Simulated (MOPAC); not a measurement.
# InH2OF (SMILES [OH][InH][F]): PM6-D3H4

Aim: the vertical ionisation energy of InH2OF at PM6-D3H4, from 2 runs. 

The calculation is run with MOPAC 23.2.5.

3 further runs of the same task are left out: 3 set aside as unsound or not needed.

## (1) Starting point

The species is InH2OF (5 atoms), meant as a singlet with charge 0. As SMILES, `[OH][InH][F]`. Geometry: optimised at PM6-D3H4. This is a higher conformer, about 10 kJ/mol above the lowest found by a separate search.

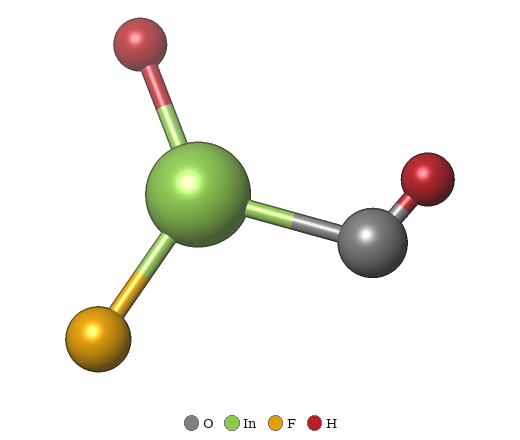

The structure, seen from a chosen angle (oxygen grey, indium green, fluorine amber, hydrogen red).

## (2) The harmonic vibrations at PM6-D3H4

File input.mop:

```
PM6-D3H4 FORCE THERMO(200,600,200) AUX(PRECISION=6) T=10M THREADS=1
PM6-D3H4 frequencies

O     -1.334288 1    -0.324462 1    -0.608998 1
In     0.502736 1     0.028319 1     0.220291 1
F      1.204389 1    -1.693305 1     0.861517 1
H     -1.754670 1     0.442155 1    -0.947652 1
H      1.382019 1     1.639193 1     0.365996 1
```

Started as:

```console
$ mopac input.mop
```

input.out:

```text
MOPAC v23.2.5
PM6-D3H4 CALCULATION RESULTS

 *  PM6-D3H4   - CORRECT DISPERSION AND HYDROGEN BOND TERMS USING THE D3H4 METHOD
 *  FORCE      - FORCE CALCULATION SPECIFIED
 *  THREADS=1  - MULTI-THREADING NOT USED
 *  AUX        - OUTPUT AUXILIARY INFORMATION
 *  THERMO     - THERMODYNAMIC QUANTITIES TO BE CALCULATED
PM6-D3H4 FORCE THERMO(200,600,200) AUX(PRECISION=6) T=10M THREADS=1
 PM6-D3H4 frequencies

   ATOM   CHEMICAL          X               Y               Z
  NUMBER   SYMBOL      (ANGSTROMS)     (ANGSTROMS)     (ANGSTROMS)

     1       O         -1.33428800  *  -0.32446200  *  -0.60899800  *
     2      In          0.50273600  *   0.02831900  *   0.22029100  *
     3       F          1.20438900  *  -1.69330500  *   0.86151700  *
     4       H         -1.75467000  *   0.44215500  *  -0.94765200  *
     5       H          1.38201900  *   1.63919300  *   0.36599600  *

          CARTESIAN COORDINATES

    NO.       ATOM           X           Y           Z

     1         O         -1.3343     -0.3245     -0.6090
     2        In          0.5027      0.0283      0.2203
     3         F          1.2044     -1.6933      0.8615
     4         H         -1.7547      0.4422     -0.9477
     5         H          1.3820      1.6392      0.3660

           Empirical Formula: H2 O In F  =     5 atoms

      MOLECULAR POINT GROUP   :   Cs

      RHF CALCULATION, NO. OF DOUBLY OCCUPIED LEVELS = 9

          HEAT OF FORMATION =     -80.326180 KCALS/MOLE

          CARTESIAN COORDINATE DERIVATIVES

   NUMBER  ATOM         X            Y            Z

     1       O     -0.002389     0.000737    -0.009773
     2      In      0.010328    -0.007063     0.020203
     3       F      0.001684     0.001362    -0.005118
     4       H     -0.009035    -0.001934     0.003091
     5       H     -0.000586     0.006898    -0.008402

 DIPOLE           X         Y         Z       TOTAL
 POINT-CHG.     3.140    -6.029     0.001     6.797
 HYBRID        -1.256     1.145     0.001     1.700
 SUM            1.883    -4.884     0.001     5.234

          GRADIENT NORM =   0.03018

          MOLECULAR WEIGHT =  151.83

          ROTATIONAL CONSTANTS IN CM(-1)

          A =    0.39845880   B =    0.17283464   C =    0.12054660

           PRINCIPAL MOMENTS OF INERTIA IN UNITS OF 10**(-40)*GRAM-CM**2

          A =       70.2526   B =      161.9626   C =      232.2152

          ORIENTATION OF MOLECULE IN FORCE CALCULATION

    NO.       ATOM         X         Y         Z

     1          O      -1.8961   -0.2193    0.0000
     2         In       0.1501   -0.2193    0.0000
     3          F       0.7431    1.6558    0.0000
     4          H      -2.2786   -1.0753    0.0007
     5          H       1.2763   -1.6756   -0.0007

    FIRST DERIVATIVES WILL BE USED IN THE CALCULATION OF SECOND DERIVATIVES

          ESTIMATED TIME TO COMPLETE CALCULATION =        0.00 SECONDS

    FOR POINT-GROUP Cs   THERE ARE   2 UNIQUE SYMMETRY FUNCTIONS.

 STEP:   1 TIME =     0.01 SECS, INTEGRAL =      0.01 TIME LEFT:    599.99
 STEP:   2 TIME =     0.00 SECS, INTEGRAL =      0.01 TIME LEFT:    599.99
 STEP:   3 TIME =     0.00 SECS, INTEGRAL =      0.01 TIME LEFT:    599.99
 STEP:   4 TIME =     0.00 SECS, INTEGRAL =      0.01 TIME LEFT:    599.99
 STEP:   5 TIME =     0.01 SECS, INTEGRAL =      0.02 TIME LEFT:    599.98
 STEP:   6 TIME =     0.00 SECS, INTEGRAL =      0.02 TIME LEFT:    599.98
 STEP:   7 TIME =     0.00 SECS, INTEGRAL =      0.02 TIME LEFT:    599.98
 STEP:   8 TIME =     0.00 SECS, INTEGRAL =      0.02 TIME LEFT:    599.98
 STEP:   9 TIME =     0.01 SECS, INTEGRAL =      0.02 TIME LEFT:    599.98
 STEP:  10 TIME =     0.00 SECS, INTEGRAL =      0.02 TIME LEFT:    599.98
 STEP:  11 TIME =     0.00 SECS, INTEGRAL =      0.02 TIME LEFT:    599.98
 STEP:  12 TIME =     0.01 SECS, INTEGRAL =      0.03 TIME LEFT:    599.97
 STEP:  13 TIME =     0.00 SECS, INTEGRAL =      0.03 TIME LEFT:    599.97
 STEP:  14 TIME =     0.00 SECS, INTEGRAL =      0.03 TIME LEFT:    599.97
 STEP:  15 TIME =     0.00 SECS, INTEGRAL =      0.03 TIME LEFT:    599.97

(To convert to Hartree/Bohr^2, multiply by (10^(-21) x N x a0^2)/(4.184 x 627.51) =  0.0642)

           FORCE MATRIX IN MILLIDYNES/ANGSTROM

                  O  1      In  2       F  3       H  4       H  5
 ------------------------------------------------------------------
     O    1   5.884857
    In    2   4.047716   9.807812
     F    3   0.120368   4.900795   4.918178
     H    4   3.144682   0.575664   0.032206   3.436610
     H    5   0.078091   3.810295   0.080851   0.028822   3.779021

          HEAT OF FORMATION =     -80.326180 KCALS/MOLE

          ZERO POINT ENERGY      12.190 KCAL/MOL

           NORMAL COORDINATE ANALYSIS (Total motion = 1 Angstrom)

   Root No.       1         2         3         4         5         6         7         8

                 1 A'      1 A"      2 A"      2 A'      3 A'      4 A'      5 A'      6 A'

                 148.6     225.8     383.5     457.1     690.9     719.5     908.8    2459.2

           1   -0.0403   -0.0000    0.0000   -0.0098    0.4351    0.1973    0.0182   -0.0300
           2   -0.2594    0.0000   -0.0000    0.0226   -0.0229   -0.0181    0.0579   -0.0436
           3   -0.0000   -0.0502    0.0456    0.0000   -0.0000    0.0000   -0.0000   -0.0000
           4   -0.0367   -0.0000   -0.0000   -0.0074   -0.0516   -0.0483   -0.0095   -0.0004
           5    0.0460    0.0000    0.0000   -0.0052    0.0297   -0.0663   -0.0057   -0.0002
           6    0.0000   -0.0050   -0.0182    0.0000   -0.0000   -0.0000    0.0000   -0.0000
           7    0.2509    0.0000    0.0000    0.0174   -0.0526    0.1307   -0.0006    0.0001
           8   -0.0440   -0.0000   -0.0000   -0.0182   -0.1764    0.4052    0.0083    0.0002
           9   -0.0000    0.0239    0.0320   -0.0000    0.0000    0.0000   -0.0000    0.0000
          10    0.1277    0.0000   -0.0000   -0.0348   -0.0016   -0.1458    0.7926    0.4758
          11   -0.3403   -0.0000    0.0000    0.0282    0.2590    0.1902   -0.4362    0.7542
          12   -0.0000    0.8255   -0.0811    0.0000    0.0000    0.0000   -0.0001   -0.0000
          13   -0.0371    0.0000    0.0000    0.7095   -0.0381    0.0536    0.0108    0.0383
          14    0.0476   -0.0000   -0.0000    0.5478    0.0484    0.0092    0.0108   -0.0390
          15   -0.0000    0.0953    0.8232   -0.0000   -0.0000   -0.0000    0.0000   -0.0000

   Root No.       9

                 7 A'

                2533.2

           1   -0.0024
           2   -0.0025
           3   -0.0000
           4    0.0051
           5   -0.0066
           6    0.0000
           7    0.0000
           8    0.0005
           9   -0.0000
          10    0.0280
          11    0.0457
          12   -0.0000
          13   -0.5702
          14    0.7399
          15    0.0001

           MASS-WEIGHTED COORDINATE ANALYSIS (NORMAL COORDINATES)

   Root No.       1         2         3         4         5         6         7         8

                 1 A'      1 A"      2 A"      2 A'      3 A'      4 A'      5 A'      6 A'

                 148.6     225.8     383.5     457.1     690.9     719.5     908.8    2459.2

           1   -0.0951   -0.0000    0.0000   -0.0429    0.8534    0.3564    0.0768   -0.1303
           2   -0.6125    0.0000   -0.0000    0.0985   -0.0448   -0.0327    0.2440   -0.1891
           3   -0.0000   -0.2318    0.2065    0.0000   -0.0000    0.0000   -0.0001   -0.0000
           4   -0.2322   -0.0000   -0.0000   -0.0867   -0.2709   -0.2337   -0.1073   -0.0041
           5    0.2909    0.0000    0.0000   -0.0606    0.1560   -0.3207   -0.0645   -0.0029
           6    0.0000   -0.0625   -0.2203    0.0000   -0.0000   -0.0000    0.0000   -0.0000
           7    0.6456    0.0000    0.0000    0.0825   -0.1125    0.2571   -0.0027    0.0006
           8   -0.1132   -0.0000   -0.0000   -0.0864   -0.3771    0.7974    0.0383    0.0010
           9   -0.0000    0.1204    0.1577   -0.0001    0.0000    0.0000   -0.0000    0.0001
          10    0.0757    0.0001   -0.0000   -0.0380   -0.0008   -0.0661    0.8390    0.5183
          11   -0.2017   -0.0000    0.0000    0.0308    0.1275    0.0862   -0.4617    0.8216
          12   -0.0000    0.9569   -0.0922    0.0000    0.0000    0.0000   -0.0001   -0.0000
          13   -0.0220    0.0000    0.0000    0.7758   -0.0188    0.0243    0.0114    0.0417
          14    0.0282   -0.0000   -0.0000    0.5989    0.0238    0.0042    0.0114   -0.0424
          15   -0.0000    0.1105    0.9357   -0.0000   -0.0000   -0.0000    0.0000   -0.0000

   Root No.       9

                 7 A'

                2533.2

           1   -0.0101
           2   -0.0105
           3   -0.0001
           4    0.0577
           5   -0.0753
           6    0.0000
           7    0.0002
           8    0.0022
           9   -0.0001
          10    0.0298
          11    0.0487
          12   -0.0000
          13   -0.6066
          14    0.7871
          15    0.0001

          DESCRIPTION OF VIBRATIONS

 VIBRATION          1    1A'         ATOM PAIR     ENERGY CONTRIBUTION    RADIAL
 FREQUENCY           148.64         In2 -- H 4         +44.8% (248.3%)      4.7%
 TRANSITION DIPOLE   1.0466         O 1 -- In2         +43.6% (245.1%)      2.3%
 TRAVEL (Ang.)       0.2370         In2 -- F 3          +6.5% ( 94.4%)      1.6%
 REDUCED MASS        8.0740         O 1 -- H 4          +2.9% ( 62.9%)     99.9%
 EFFECTIVE MASS    116.2922
 FORCE CONSTANT      0.1051

 VIBRATION          2    1A"         ATOM PAIR     ENERGY CONTRIBUTION    RADIAL
 FREQUENCY           225.81         O 1 -- H 4         +52.1% ( 99.7%)      0.0%
 TRANSITION DIPOLE   0.8601         In2 -- H 4         +45.2% ( 92.9%)      0.0%
 TRAVEL (Ang.)       0.5769         In2 -- H 5          +2.1% ( 20.0%)      0.0%
 REDUCED MASS        0.8971         O 1 -- In2          +0.3% (  8.2%)      0.0%
 EFFECTIVE MASS      1.5711
 FORCE CONSTANT      0.0270

 VIBRATION          3    2A"         ATOM PAIR     ENERGY CONTRIBUTION    RADIAL
 FREQUENCY           383.55         In2 -- H 5         +96.8% ( 92.7%)      0.0%
 TRANSITION DIPOLE   0.4766         O 1 -- H 4          +1.0% (  9.5%)      0.0%
 TRAVEL (Ang.)       0.4028         O 1 -- In2          +1.0% (  9.3%)      0.0%
 REDUCED MASS        1.0837         In2 -- F 3          +0.7% (  7.6%)      0.0%
 EFFECTIVE MASS      2.8402
 FORCE CONSTANT      0.0939

 VIBRATION          4    2A'         ATOM PAIR     ENERGY CONTRIBUTION    RADIAL
 FREQUENCY           457.11         In2 -- H 5         +96.3% ( 97.9%)      0.0%
 TRANSITION DIPOLE   0.3294         O 1 -- In2          +1.3% ( 11.3%)      7.0%
 TRAVEL (Ang.)       0.3940         In2 -- H 4          +1.1% ( 10.6%)     54.3%
 REDUCED MASS        0.9504         O 1 -- H 4          +0.8% (  9.2%)     77.7%
 EFFECTIVE MASS      1.6817
 FORCE CONSTANT      0.1170

 VIBRATION          5    3A'         ATOM PAIR     ENERGY CONTRIBUTION    RADIAL
 FREQUENCY           690.87         O 1 -- In2         +48.2% ( 97.7%)     96.9%
 TRANSITION DIPOLE   2.0188         O 1 -- H 4         +33.7% ( 81.7%)      4.8%
 TRAVEL (Ang.)       0.0984         In2 -- F 3          +9.3% ( 42.9%)     68.6%
 REDUCED MASS       10.0842         In2 -- H 4          +8.2% ( 40.3%)     81.6%
 EFFECTIVE MASS     24.2288
 FORCE CONSTANT      2.8358

 VIBRATION          6    4A'         ATOM PAIR     ENERGY CONTRIBUTION    RADIAL
 FREQUENCY           719.49         In2 -- F 3         +67.5% ( 91.8%)     98.9%
 TRANSITION DIPOLE   1.9626         O 1 -- In2         +16.1% ( 44.8%)     80.8%
 TRAVEL (Ang.)       0.0867         O 1 -- H 4          +9.7% ( 34.9%)      2.1%
 REDUCED MASS       12.4723         In2 -- H 4          +4.3% ( 23.1%)     44.4%
 EFFECTIVE MASS     28.6274
 FORCE CONSTANT      3.8041

 VIBRATION          7    5A'         ATOM PAIR     ENERGY CONTRIBUTION    RADIAL
 FREQUENCY           908.84         O 1 -- H 4         +50.8% ( 98.5%)     10.3%
 TRANSITION DIPOLE   0.4569         In2 -- H 4         +47.0% ( 94.7%)     54.9%
 TRAVEL (Ang.)       0.2803         O 1 -- In2          +1.9% ( 19.0%)     26.2%
 REDUCED MASS        0.9446         In2 -- F 3          +0.2% (  6.3%)     78.0%
 EFFECTIVE MASS      2.3291
 FORCE CONSTANT      0.4597

 VIBRATION          8    6A'         ATOM PAIR     ENERGY CONTRIBUTION    RADIAL
 FREQUENCY          2459.19         O 1 -- H 4         +52.5% ( 99.8%)     97.8%
 TRANSITION DIPOLE   1.4653         In2 -- H 4         +47.1% ( 94.6%)     61.7%
 TRAVEL (Ang.)       0.1706         O 1 -- In2          +0.2% (  6.5%)     31.5%
 REDUCED MASS        0.9421         In2 -- H 5          +0.2% (  6.1%)     96.1%
 EFFECTIVE MASS      1.3629
 FORCE CONSTANT      3.3569

 VIBRATION          9    7A'         ATOM PAIR     ENERGY CONTRIBUTION    RADIAL
 FREQUENCY          2533.25         In2 -- H 5         +99.3% ( 99.8%)    100.0%
 TRANSITION DIPOLE   0.7106         O 1 -- H 4          +0.3% (  5.7%)     97.0%
 TRAVEL (Ang.)       0.1638         In2 -- H 4          +0.3% (  5.6%)      1.4%
 REDUCED MASS        0.9922
 EFFECTIVE MASS      1.2000
 FORCE CONSTANT      3.7516

      SYMMETRY NUMBER FOR POINT-GROUP Cs  =  1

          SYSTEM IS A GROUND STATE

 PM6-D3H4 frequencies

          MOLECULE IS NOT LINEAR

          THERE ARE  9 GENUINE VIBRATIONS IN THIS SYSTEM
          THIS THERMODYNAMICS CALCULATION IS LIMITED TO
          MOLECULES WHICH HAVE NO INTERNAL ROTATIONS

                    CALCULATED THERMODYNAMIC PROPERTIES
                                          *
   TEMP. (K)   PARTITION FUNCTION   H.O.F.    ENTHALPY  HEAT CAPACITY ENTROPY
                                   KCAL/MOL   CAL/MOLE    CAL/K/MOL  CAL/K/MOL

 298.00  VIB.     0.4248D+01                  1269.0352     8.6838     7.1329
         ROT.     0.5799D+05                   888.2803     2.9808    24.7764
         INT.     0.2463D+06                  2157.3155    11.6646    31.9093
         TRA.     0.1809D+28                  1480.4672     4.9680    40.9606
         TOT.                      -80.326    3637.7827    16.6327    72.8699

 200.00  VIB.     0.2133D+01                   534.6109     6.1412     4.1782
         ROT.     0.3188D+05                   596.1613     2.9808    23.5877
         INT.     0.6800D+05                  1130.7722     9.1220    27.7659
         TRA.     0.9945D+27                   993.6021     4.9680    38.9795
         TOT.                      -81.840    2124.3743    14.0900    66.7454

 400.00  VIB.     0.8821D+01                  2249.5873    10.4163     9.9503
         ROT.     0.9018D+05                  1192.3226     2.9808    25.6538
         INT.     0.7954D+06                  3441.9099    13.3971    35.6041
         TRA.     0.2813D+28                  1987.2043     4.9680    42.4231
         TOT.                      -78.535    5429.1141    18.3651    78.0272

 600.00  VIB.     0.3394D+02                  4552.7080    12.4245    14.5921
         ROT.     0.1657D+06                  1788.4838     2.9808    26.8625
         INT.     0.5623D+07                  6341.1918    15.4053    41.4546
         TRA.     0.5167D+28                  2980.8064     4.9680    44.4374
         TOT.                      -74.642    9321.9982    20.3733    85.8920

   *: NOTE: HEATS OF FORMATION ARE RELATIVE TO THE
            ELEMENTS IN THEIR STANDARD STATE AT 298K
              (=  Standard Enthalpy of Formation).

            Hvib:  Zero-point energy is not included.
                   frequencies of less than zero cm-1 are not included.
            Hrot = (3/2)RT
            Htra = (3/2)RT + pV = (5/2)RT

            Heat capacity is Cp, not Cv

           FORCE CONSTANT IN CARTESIAN COORDINATES (Millidynes/A)

    ATOM   CHEMICAL       X               Y               Z
   NUMBER   SYMBOL  FORCE CONSTANT  FORCE CONSTANT  FORCE CONSTANT

      1       O        4.922483        2.616250        0.084531
      2      In        6.566285        7.259206        0.495486
      3       F        0.569573        4.479275        0.050276
      4       H        1.315014        2.545743        0.028504
      5       H        1.483468        2.412334        0.076932

 *                    *
 * JOB ENDED NORMALLY *
 *                    *

 TOTAL JOB TIME:             0.05 SECONDS

 == MOPAC DONE ==
```

It took 0.06 s on 1 thread of Arm Neoverse V1, shared host.

[end of part 1 of 2]
